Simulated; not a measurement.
**AlIn3As4: single-point calculation**

- system: AlIn3As4 (R3m, 8 atoms in the cell)
- method: DFT, PBE with spin-orbit coupling, plane waves, PAW

The structure was built on a prototype by a generator; it need not be a known phase. The run did not end well. The geometry comes from this level: r2SCAN.

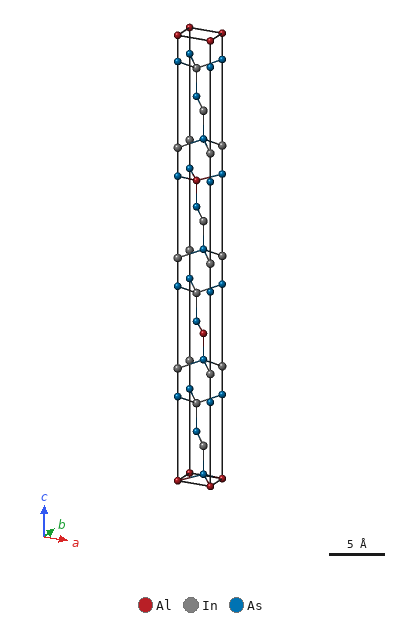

Fig. 1: The structure (ball-and-stick view of the cell 3 times as large as that of the calculation, set on its symmetry axes, seen slightly off an axis). An atom can appear more than once, as a periodic image. Near neighbours in the periodic cell (some may lie outside the picture): Al has 4 As at 2.45 to 2.55 Å; In has 4 As at 2.62 to 2.65 Å; As has 3 Al at 2.55 Å and 1 In at 2.65 Å; As has 4 In at 2.62 to 2.64 Å; As has 1 Al at 2.45 Å and 3 In at 2.62 Å.

The input:
```yaml
crystal:
  lattice:
    - [2.1211998293, 1.2246752925, 13.8670295202]
    - [-2.1211998293, 1.2246752925, 13.8670295202]
    - [0.0, -2.4493505849, 13.8670295202]
  atoms:
    - { symbol: Al, position: [1.0000016168, 1.6168e-06, 1.6168e-06] }
    - { symbol: In, position: [0.2524078877, 0.2524078877, 0.2524078877] }
    - { symbol: In, position: [0.5000448181, 0.5000448181, 0.5000448181] }
    - { symbol: In, position: [0.747854915, 0.747854915, 0.747854915] }
    - { symbol: As, position: [0.3162243365, 0.3162243365, 0.3162243365] }
    - { symbol: As, position: [0.5634005488, 0.5634005488, 0.5634005488] }
    - { symbol: As, position: [0.8111606531, 0.8111606531, 0.8111606531] }
    - { symbol: As, position: [0.0589052243, 0.0589052243, 0.0589052243] }
kpoints:
  mp_grid: { grid: [8, 8, 8] }
  band_path:
    path:
      - [0.0, 0.0, 0.0]
      - [-0.5, -0.5, -0.5]
      - [-0.5, -0.1718664323, -0.8281335677]
      - [-0.1718664323, 0.1718664323, -0.5]
      - [0.0, 0.0, -0.5]
      - [0.0, 0.3359332162, -0.3359332162]
      - [-0.3359332162, 0.0, -0.6640667838]
      - [-0.5, 0.0, -0.5]
    npoints: 1
hamiltonian:
  xc: pbe
scf:
  occupations: { method: fermi_dirac, width: 0.02 }
  n_extra_bands: 12
magnetization:
  noncollinear: true
  spin_orbit: true
output:
  forces: true
  stress: true
  eigenvalues: true
```

Run on 4 threads of Arm Neoverse V1, 24 GiB of memory available, shared host.

Launched with:
```bash
dft run input.yaml --threads 4 --pin off --max-ram 6451MiB --backend cpu --events-out ev --progress --plain --runs-dir out
```

Output:
```
basis.fft_grid_basis auto: the FFT boxes are laid along the combinations [[1, 0, -1], [0, 1, -1], [0, 0, 1]] of the cell's own vectors, 4.242, 4.242 and 14.082 Å long. The dense box has 30×30×96 points. Along the cell's own vectors, as sized, it would have 96×96×96, 10.24 times as many. Of the 6 symmetry operations that the crystal satisfies within crystal.symmetry.tolerance (time reversal apart; of a slab, those that keep its plane) the dense box along the cell's own vectors carries 6, and the one as laid loses 4 of those. basis.fft_grid_basis: typed keeps the cell's own vectors: state it where this run's energies or levels are differenced outside the engine with another run's, or held beside a run that keeps those vectors.
scf.n_extra_bands = 12 over 102 filled bands (N_el = 102.0): the run solves 114 bands
Engine: dft, aarch64-unknown-linux-gnu
Pseudopotentials: kind: paw_fr
Pseudopotential: Al, paw_fr, valence charge 3, recommended cutoff 420 eV (normal), Al.paw#standard-fr
Pseudopotential: In, paw_fr, valence charge 13, recommended cutoff 420 eV (normal), In.paw#standard-fr
Pseudopotential: As, paw_fr, valence charge 15, recommended cutoff 420 eV (normal), As.paw#standard-fr
Functional definition: PBE
  parameter kappa = 0.804
  parameter beta = 0.06672455060314922
  exchange = pbe_x(kappa = kappa, mu = beta*pi^2/3)
  correlation = pbe_c(beta = beta)
non-collinear run that drives no moment, with spin-orbit: no starting moment large enough to seed its density (crystal.atoms[].spin), no starting occupations that ask for one, no magnetisation constraint and no magnetic field, so the semilocal B_xc is pinned to zero
Crystal: 8 atoms, lattice volume = 216.141 Å³
Basis set: ecut = 420 eV, 4229 PW (Γ), FFT grids on a1−a3, a2−a3, a3, exchange–correlation on 60×60×192 points (8 copies of the dense FFT grid, shifted against one another)
Bands: 114, of which v1, the nominal top of the filled ones, is band 102 counted from 1 (101 counted from 0)
Symmetry: 6 space group operations + 6 with time reversal
Magnetic group: BNS 160.66 (UNI 1296), of the structure as read, at distance tolerance 6.0e-5 Å
k-points: 65 of 512 (time reversal used)
Projection manifold: j_resolved (fully-relativistic pseudo-atomic orbitals)
Non-local potential: Al, projectors of the file, l = 0: 2, l = 1: 4, l = 2: 2
Non-local potential: In, projectors of the file, l = 0: 2, l = 1: 4, l = 2: 4, l = 3: 4
Non-local potential: As, projectors of the file, l = 0: 2, l = 1: 4, l = 2: 6, l = 3: 2
PAW form: soft (Blöchl's): semilocal exchange-correlation on the pseudo side does not see the compensation charge
PAW one-centre angular grid: Al, 110 points (default); XC on 64 Gauss nodes
PAW one-centre angular grid: In, 590 points (default); XC on 64 Gauss nodes
PAW one-centre angular grid: As, 590 points (default); XC on 64 Gauss nodes
Initial density: superposition of atomic densities (chi_scale 0.1, normalization cell, long waves kept (reshape's long-wave potential 0.26 eV rms))
Initial wavefunctions: pseudopotential atomic-orbital guess
Functional: x = pbe(κ = 0.804, μ = 0.2195149727645171), c = pbe(β = 0.06672455060314922)
SCF iter   1: F=—  HF=-36764.397351 eV  |F-HF|=—  |Δ(HF+E_count)|=         —  Δρ=3.07e-2  dr2=2.06e0  dr2_m=0.00e0 (ungated)  ethr=3.10e-3  |M|=0.00e0 ∫|m|=0.00e0 μB  |m|>n=0.0e0 m-floor=0.0e0 τ_xc=0.0e0  β_m=0.30  ⟨swp⟩=6.6  Hψ=33896  notcnv=0  defer=2
preconditioner: auto → Resta (q_TF=auto, 2.407 Å⁻¹)  ε∞=3.6  [insulator: Δε(μ)=0.299 eV  Ē_g=12.289 eV  σ=0.020 eV  W_gap=0.51  n_scr=58 (ndim 8)  ℏωp=19.9 eV  f_vac=0.002  D(μ)=0.14/eV (n_scr^D=0)  ε∞_Penn≈3.6]
spin=Noncollinear: Resta preconditioning applied to the charge; magnetization (m_x, m_y, m_z) channels mix plain (no charge-response kernel on spin).
SCF iter   2: F=—  HF=-36764.232551 eV  |F-HF|=—  |Δ(HF+E_count)|=   1.65e-1  Δρ=2.27e-2  dr2=1.05e0  dr2_m=0.00e0 (ungated)  ethr=2.02e-3  |M|=0.00e0 ∫|m|=0.00e0 μB  |m|>n=0.0e0 m-floor=0.0e0 τ_xc=0.0e0  β_m=0.65  ⟨swp⟩=1.0  Hψ=8840  notcnv=0  defer=80
SCF iter   3: F=—  HF=-36764.075279 eV  |F-HF|=—  |Δ(HF+E_count)|=   1.57e-1  Δρ=3.75e-3  dr2=8.39e-2  dr2_m=0.00e0 (ungated)  ethr=1.03e-3  |M|=0.00e0 ∫|m|=0.00e0 μB  |m|>n=0.0e0 m-floor=0.0e0 τ_xc=0.0e0  β_m=0.64  ⟨swp⟩=2.2  Hψ=8611  notcnv=0  defer=262
SCF iter   4: F=—  HF=-36764.072739 eV  |F-HF|=—  |Δ(HF+E_count)|=   2.54e-3  Δρ=1.47e-3  dr2=6.35e-3  dr2_m=0.00e0 (ungated)  ethr=8.22e-5  |M|=0.00e0 ∫|m|=0.00e0 μB  |m|>n=0.0e0 m-floor=0.0e0 τ_xc=0.0e0  β_m=0.82  ⟨swp⟩=4.2  Hψ=13706  notcnv=0  defer=384
SCF iter   5: F=—  HF=-36764.078567 eV  |F-HF|=—  |Δ(HF+E_count)|=   5.83e-3  Δρ=4.95e-4  dr2=7.88e-4  dr2_m=0.00e0 (ungated)  ethr=6.23e-6  |M|=0.00e0 ∫|m|=0.00e0 μB  |m|>n=0.0e0 m-floor=0.0e0 τ_xc=0.0e0  β_m=0.75  ⟨swp⟩=2.2  Hψ=15119  notcnv=0  defer=386
SCF iter   6: F=—  HF=-36764.078920 eV  |F-HF|=—  |Δ(HF+E_count)|=   3.53e-4  Δρ=1.85e-4  dr2=1.08e-4  dr2_m=0.00e0 (ungated)  ethr=7.72e-7  |M|=0.00e0 ∫|m|=0.00e0 μB  |m|>n=0.0e0 m-floor=0.0e0 τ_xc=0.0e0  β_m=0.85  ⟨swp⟩=2.0  Hψ=13717  notcnv=0  defer=386
SCF iter   7: F=—  HF=-36764.079147 eV  |F-HF|=—  |Δ(HF+E_count)|=   2.27e-4  Δρ=6.02e-5  dr2=8.51e-6  dr2_m=0.00e0 (ungated)  ethr=1.06e-7  |M|=0.00e0 ∫|m|=0.00e0 μB  |m|>n=0.0e0 m-floor=0.0e0 τ_xc=0.0e0  β_m=0.92  ⟨swp⟩=2.0  Hψ=13394  notcnv=0  defer=386
SCF iter   8: F=—  HF=-36764.079068 eV  |F-HF|=—  |Δ(HF+E_count)|=   7.96e-5  Δρ=2.26e-5  dr2=1.84e-6  dr2_m=0.00e0 (ungated)  ethr=8.35e-9  |M|=0.00e0 ∫|m|=0.00e0 μB  |m|>n=0.0e0 m-floor=0.0e0 τ_xc=0.0e0  β_m=0.82  ⟨swp⟩=2.0  Hψ=13046  notcnv=0  defer=386
SCF iter   9: F=—  HF=-36764.079068 eV  |F-HF|=—  |Δ(HF+E_count)|=   5.21e-7  Δρ=4.86e-6  dr2=1.27e-7  dr2_m=0.00e0 (ungated)  ethr=1.80e-9  |M|=0.00e0 ∫|m|=0.00e0 μB  |m|>n=0.0e0 m-floor=0.0e0 τ_xc=0.0e0  β_m=0.78  ⟨swp⟩=2.0  Hψ=12874  notcnv=0  defer=386
```

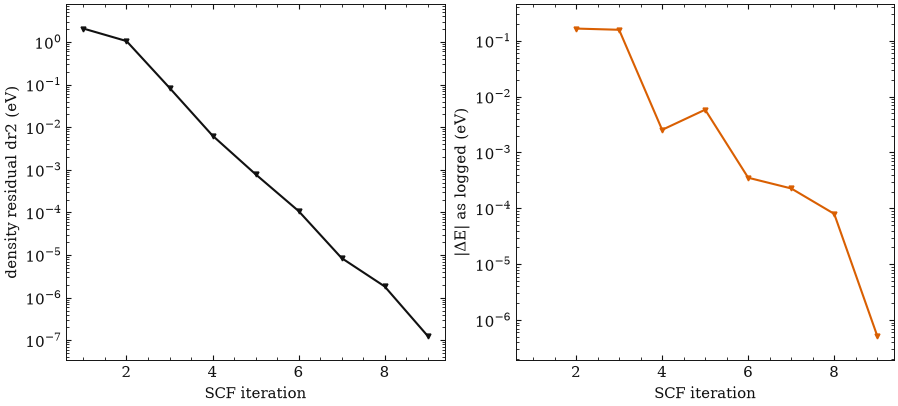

Fig. 2: Convergence of the self-consistent field: density residual dr2 and size of the energy change against the SCF iteration. The run ended after 9 iterations.

Outcome:

- outcome: stopped at the time limit
- space group (tolerance 0.01 Å): R3m (160)
- wall time: 4 min (CPU time 16 min)
- peak memory: 3.6 GiB

Diagnosis:

The run was cut off by its time limit, so the output is incomplete.
